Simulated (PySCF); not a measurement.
C2H10BNOSi (SMILES CO[SiH2]CBN)

| atom | x (Å) | y (Å) | z (Å) |
| --- | --- | --- | --- |
| C | 2.7072 | -0.1255 | 0.1511 |
| O | 1.5720 | 0.6486 | 0.1015 |
| Si | 0.1151 | 0.2526 | -0.5057 |
| C | -0.9290 | -0.8623 | 0.6497 |
| B | -2.4921 | -0.8340 | 0.4228 |
| N | -3.1524 | 0.4013 | 0.6477 |
| H | 3.6097 | 0.4490 | 0.3936 |
| H | 2.7352 | -0.7605 | -0.8213 |
| H | 2.6236 | -0.8486 | 0.9138 |
| H | -0.4268 | 1.6758 | -0.4432 |
| H | 0.2994 | -0.2201 | -1.8888 |
| H | -0.7275 | -0.4207 | 1.6739 |
| H | -0.4884 | -1.8348 | 0.6375 |
| H | -3.1405 | -1.7306 | 0.1202 |
| H | -4.1568 | 0.4550 | 0.5032 |
| H | -2.7040 | 1.2077 | 0.9962 |

Geometry: GFN2-xTB, MD frame at 250 fs, 200 K.

Level of theory: PBE0/pcSseg-1, SCF density, gas phase, non-relativistic (PySCF 2.14.0).

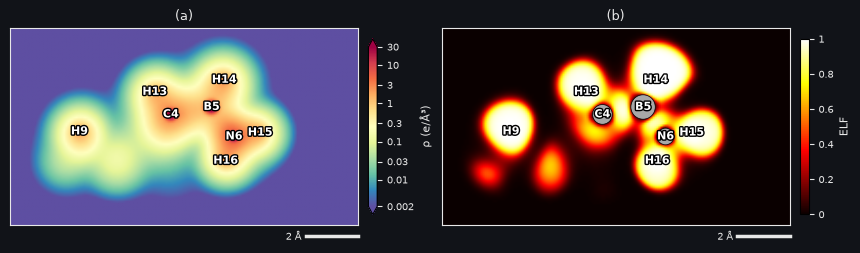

Figure 1. (a) electron density; (b) ELF on the plane of atoms N6, B5 and H14. Grey discs cover the atomic cores in the ELF map.

Q: Read the bonding off the picture.

A:
- The plane passes through C, B, N and H nuclei.
- B–N (1.42 Å): ρ at the midpoint is about 1.9 e/Å³; the ELF peaks at about 0.95 between the atoms; a short, strongly polar bond.
- C–B (1.58 Å): the density is about 1.3 e/Å³ at the midpoint; the ELF peaks at about 0.95 between the atoms: a shared electron pair.
- N–H (0.99 Å): ρ at the midpoint is about 3 e/Å³; the ELF climbs to about 1 towards the hydrogen, as it does in any bond to H; an ordinary covalent bond to hydrogen.
- C–H (1.07 Å): ρ is about 2 e/Å³ halfway; the ELF climbs to about 1 towards the hydrogen (a covalent bond by its length).

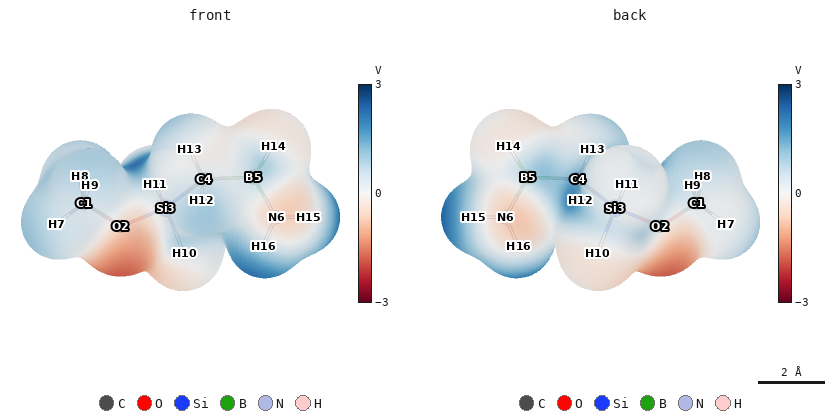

Figure 2. The electrostatic potential painted on the density surface at 0.004 e/bohr³, seen from the front and from behind; the colour scale runs from red (negative) to blue (positive).

Q: Which sites attract a positive test charge, and which a negative one?

A: A positive charge is drawn to the negative regions and a negative charge to the positive ones. The most negative region (about −1.8 V) lies over O2, the most positive (about +2.2 V) over Si3, H15 and H16. O2 is a likely acceptor of a hydrogen bond.

Q: How polar is the molecule by this calculation?

A: Its dipole moment is 0.88 D.

Time and hardware: the PBE0/pcSseg-1 NMR shielding run behind this (16 atoms in its input) needed 63 s of wall time on one thread of AMD EPYC, with a peak memory of 0.74 GiB. The host was shared, so the time is rough.
